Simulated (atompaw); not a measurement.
# A PAW (atompaw) potential for Tb, from input to tests

Task: generate the file, and judge it by its logarithmic derivatives, its ghosts and its cutoff.

The numbers are computed with atompaw 4.2.0.5 (PBE, scalar-relativistic, spin-unpolarised reference atom).

**1. The atom and the settings**

Typed settings, in words:

| Property | Result |
| --- | --- |
| element | terbium (Tb, Z = 65) |
| type | PAW |
| frozen core | [Kr] 4d10 |
| valence charge | 19 |
| reference configuration | 4f8 5s2 5p6 5d1 6s2 6p0 |
| partial waves | 5s (bound): rc 1.85 bohr; 6s (bound): rc 2.00 bohr; 5p (bound): rc 2.60 bohr; 6p (bound, empty): rc 2.20 bohr; 5d (bound): rc 3.00 bohr; 5d channel at 0.65 Ry: rc 3.00 bohr; 4f (bound): rc 1.10 bohr; 4f channel at -0.15 Ry: rc 1.10 bohr |
| local potential | bessel scheme, radius 2.25 bohr |
| core correction | smooth core density matched at 2.35 bohr |
| augmentation charge | sinc compensation charge, radius 2.20 bohr; PAW radius 3.00 bohr; waves and projectors: custom rrkj gramschmidtortho |

The nodes and maxima of the atom's own shells, from an earlier all-electron run, set the scale for the radii.

All-electron outer shells of the reference configuration (PBE, scalar-relativistic, ld1.x):

```csv
shell,level (eV),outermost node (bohr),outermost maximum (bohr)
4p,-287.57,0.28,0.53
4d,-153.88,0.26,0.55
5s,-51.27,0.64,1.18
5p,-27.89,0.69,1.33
4f,-8.97,–,0.55
6s,-4.19,1.57,3.32
5d,-2.42,0.77,1.94
6p,-1.33,1.89,4.54
```

**2. The generation run**

Contents of Tb.input:

```
Tb 65
GGA-PBE scalarrelativistic loggrid 2001 logderivrange -6 5 276
6 6 5 4 0 0
6 1 0
5 2 1
4 3 8
0 0 0
c
c
c
c
v
v
c
c
c
v
v
c
c
v
v
3
3.00 2.20 2.25 2.35
n
n
y
0.65
n
y
-0.15
n
custom rrkj gramschmidtortho sinc
bessel
1.85
2.00
2.60
2.20
3.00
3.00
1.10
1.10
PWSCFOUT
UPFDX 0.0125d0 UPFXMIN -7.d0 UPFZMESH 65.d0
END
```

Started as:

```
$ atompaw < Tb.input > Tb.log
```

What the program wrote to the file Tb (summary file):

```text
 Completed calculations for Tb (AE)

 Exchange-correlation type: GGA, Perdew-Burke-Ernzerhof

 Radial integration grid is logarithmic 
 r0 =   1.0423744E-04 h =   6.7754336E-03   n =      2001 rmax =   8.0000000E+01

 Scalar relativistic calculation

 AEatom converged in  48 iterations
   nz     =  65.00
   delta  =       7.337685981036E-16

 All Electron Orbital energies:         
  n  l      occupancy      energy
  1  0      2.0000000E+00 -3.8122779E+03
  2  0      2.0000000E+00 -6.3237972E+02
  3  0      2.0000000E+00 -1.4071237E+02
  4  0      2.0000000E+00 -2.8296384E+01
  5  0      2.0000000E+00 -3.7685916E+00
  6  0      2.0000000E+00 -3.0828036E-01
  2  1      6.0000000E+00 -5.6193162E+02
  3  1      6.0000000E+00 -1.1899129E+02
  4  1      6.0000000E+00 -2.1136349E+01
  5  1      6.0000000E+00 -2.0498147E+00
  6  1      0.0000000E+00 -9.7894811E-02
  3  2      1.0000000E+01 -9.0704679E+01
  4  2      1.0000000E+01 -1.1310074E+01
  5  2      1.0000000E+00 -1.7813009E-01
  4  3      8.0000000E+00 -6.5925977E-01

 Total energy
   Total                    :   -23417.58052352711456

 ---
 Completed calculations for Tb (SC)

 Exchange-correlation type: GGA, Perdew-Burke-Ernzerhof

 Radial integration grid is logarithmic 
 r0 =   1.0423744E-04 h =   6.7754336E-03   n =      2001 rmax =   8.0000000E+01

 Scalar relativistic calculation

 SCatom converged in   4 iterations
   nz     =  65.00
   delta  =       9.830390871334E-16

 Valence Electron Orbital energies:         
  n  l      occupancy      energy
   5  0      2.0000000E+00 -3.7685916E+00
   6  0      2.0000000E+00 -3.0828036E-01
   5  1      6.0000000E+00 -2.0498147E+00
   6  1      0.0000000E+00 -9.7894811E-02
   5  2      1.0000000E+00 -1.7813009E-01
   4  3      8.0000000E+00 -6.5925977E-01

 Total energy
   Total                    :   -23417.58052352807499
   Valence                  :     -727.88639873637169

 PAW parameters: 
       lmax =            3
         rc =    3.0122384962349251     
        irc =         1517
   rc_shape =    2.2056028872107167     
    rc_vloc =    2.2508955097862930     
    rc_core =    2.3602282286461307     
   Vloc: truncated form - Vps(r)=A.sin(qr)/r for r<rc
   Projector type: RRKJ pseudization + Gram-Schmidt ortho.
   Sinc^2 compensation charge shape zeroed at   2.2056E+00

 Number of basis functions     8
 No.   n  nodes  l      Energy         Cp coeff         Occ
  1    5    4    0   -0.3768592E+01  0.1000000E+01  0.2000000E+01
  2    6    5    0   -0.3082804E+00  0.1006076E+01  0.2000000E+01
  3    5    3    1   -0.2049815E+01  0.1000000E+01  0.6000000E+01
  4    6    4    1   -0.9789481E-01  0.6053371E+00  0.0000000E+00
  5    5    2    2   -0.1781301E+00  0.1000000E+01  0.1000000E+01
  6  999    3    2    0.6500000E+00  0.3147647E+00  0.0000000E+00
  7    4    0    3   -0.6592598E+00  0.1000000E+01  0.8000000E+01
  8  999    1    3   -0.1500000E+00  0.1477221E-01  0.0000000E+00

 Eigenvalues of overlap operator (in the basis of projectors):
    1        7.40541751E-02
    2        1.16130198E-01
    3        2.53229482E-01
    4        1.04054814E+00
    5        3.37096127E+00
    6        1.17260600E+01
    7        1.70779068E+01
    8        2.44487372E+01

 Orbital leakage outside PAW augmentation regions
   orb  is_core?  %out_of_sphere
   1 0    T           0.00
   2 0    T           0.00
   3 0    T           0.00
   4 0    T           0.00
   5 0    F           0.22
   6 0    F          73.77
   2 1    T           0.00
   3 1    T           0.00
   4 1    T           0.00
   5 1    F           1.54
   6 1    F          92.78
   3 2    T           0.00
   4 2    T           0.00
   5 2    F          36.45
   4 3    F           0.37

 Summary of PAW energies
   Total valence energy     :   -727.88639862390062
   Smooth energy            :    124.40754644665465
   One center               :   -852.29394507055531
   Smooth kinetic           :    108.95251838711665
   Vloc energy              :     26.72768401017529
   Smooth exch-corr         :    -18.73069878805789
   One-center xc            :   -492.27436732199811
```

It took 16 s on 1 thread of Intel Xeon 6975P-C, shared host.

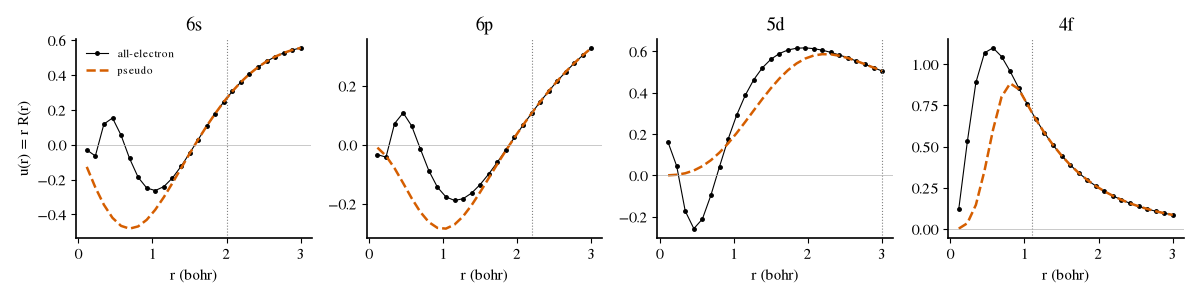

Bound waves of the atom and their pseudo partners (6s, 6p, 5d, 4f), with the matching radii dotted. The curves join 26 sampled radii, too few to resolve the innermost nodes.

**3. Does it scatter like the atom?**

Taken from the files of the generation run. The phase is arctan(r·u′/u) with u = r·R, unwrapped, with energies in Ry. A pole is an energy at which the radial function vanishes at the test radius. The pseudo phase is shifted by a multiple of π to meet the all-electron one at the reference energy. Levels narrower than the energy grid can be missing from the poles. The last column is the largest difference on the grid between −1 and +1 Ry.

| channel | radius (bohr) | reference (Ry) | poles AE | poles PS | window around the reference with phases within 0.05 rad (Ry) | largest difference near zero (rad) |
| --- | --- | --- | --- | --- | --- | --- |
| s | 3.01 | -0.31 | -3.73, 2.01 | -3.73, 2.01 | the whole range | 0.000 |
| p | 3.01 | -0.10 | -1.95, 3.27 | -1.95, 3.42 | the whole range | 0.009 |
| d | 3.01 | -0.18 | 0.45 | 0.45 | below 2.5 | 0.000 |
| f | 3.01 | -0.66 | -0.66, 3.14 | -0.66, 3.20 | below 4.6 | 0.001 |

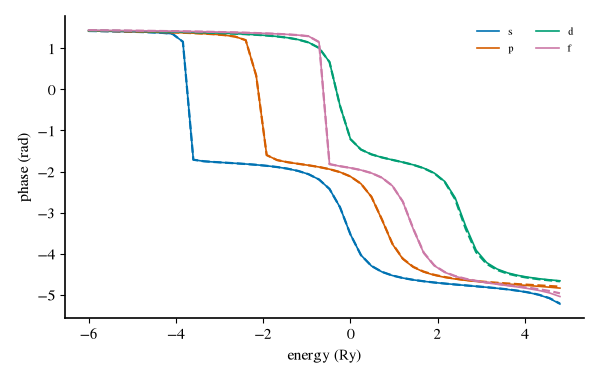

All-electron (solid) and pseudo (dashed) phases against energy.

**4. Cutoff and ghost test in a Bessel basis**

This step uses the generator's waves and projectors in a separate script. Basis: spherical Bessel functions vanishing at 20 bohr, q² up to the cutoff; potential fixed at the reference.

All-electron valence levels (Ry): 5s -3.7686, 6s -0.3083, 5p -2.0498, 6p -0.0979, 5d -0.1781, 4f -0.6593. The lowest levels of each channel (Ry) by cutoff; the last column sums, over occupied levels, occupation times the distance from the level at 400 Ry. A positive value at high cutoff is not a bound level.

| cutoff (Ry) | s #1 | s #2 | p #1 | p #2 | d #1 | f #1 | Σ f·Δε (mRy) |
| --- | --- | --- | --- | --- | --- | --- | --- |
| 8 | -3.7209 | -0.2910 | -2.0303 | -0.0838 | -0.1737 | 0.0963 | 6295.3 |
| 18 | -3.7683 | -0.3073 | -2.0497 | -0.0954 | -0.1781 | 0.0962 | 6047.1 |
| 35 | -3.7686 | -0.3083 | -2.0498 | -0.0978 | -0.1781 | 0.0962 | 6043.6 |
| 55 | -3.7686 | -0.3083 | -2.0498 | -0.0979 | -0.1781 | 0.0959 | 6040.7 |
| 80 | -3.7686 | -0.3083 | -2.0498 | -0.0979 | -0.1781 | -0.5507 | 868.3 |
| 120 | -3.7686 | -0.3083 | -2.0498 | -0.0979 | -0.1781 | -0.6567 | 20.2 |
| 160 | -3.7686 | -0.3083 | -2.0498 | -0.0979 | -0.1781 | -0.6584 | 6.6 |
| 200 | -3.7686 | -0.3083 | -2.0498 | -0.0979 | -0.1781 | -0.6589 | 2.1 |
| 260 | -3.7686 | -0.3083 | -2.0498 | -0.0979 | -0.1781 | -0.6591 | 0.6 |
| 350 | -3.7686 | -0.3083 | -2.0498 | -0.0979 | -0.1781 | -0.6592 | 0.2 |
| 400 | -3.7686 | -0.3083 | -2.0498 | -0.0979 | -0.1781 | -0.6592 | 0.0 |

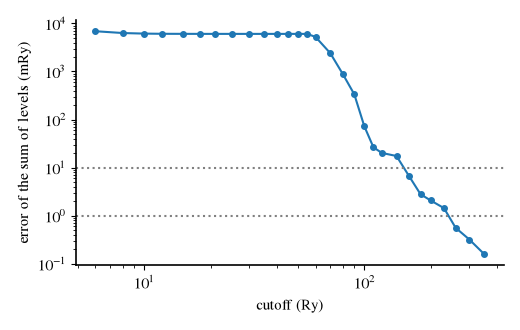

Occupation-weighted error of the valence levels against the cutoff; the dotted lines mark 10 and 1 mRy.

The sum stays within 10 mRy from 160 Ry and within 1 mRy from 260 Ry. The sum leaves out empty levels, which can need more. Ghost test: no level below the all-electron spectrum of its channel (s, p, d, f tested).

**5. Summary of results**

| quantity | value |
| --- | --- |
| cutoffs for 10 and 1 mRy, occupied levels | 160 Ry and 260 Ry |
| bound ghosts | none found |
| largest phase difference near zero energy, channels read | 0.009 rad |
| lowest eigenvalue of the overlap (Bessel basis) | 0.050 (p) |
| share of valence orbitals outside the PAW sphere | 5s 0 %, 6s 74 %, 5p 2 %, 6p 93 %, 5d 36 %, 4f 0 % |
| UPF file | written |

By its cutoff, 160 Ry for the looser tolerance, it is very hard. The slowest occupied level is 4f: taken alone it needs 160 Ry to come within 1 mRy, against 18 Ry for 6s. No bound ghost shows below the valence levels. Near zero energy the phases of the channels with partial waves agree within 0.009 rad. All of this concerns the isolated atom, not yet a solid.
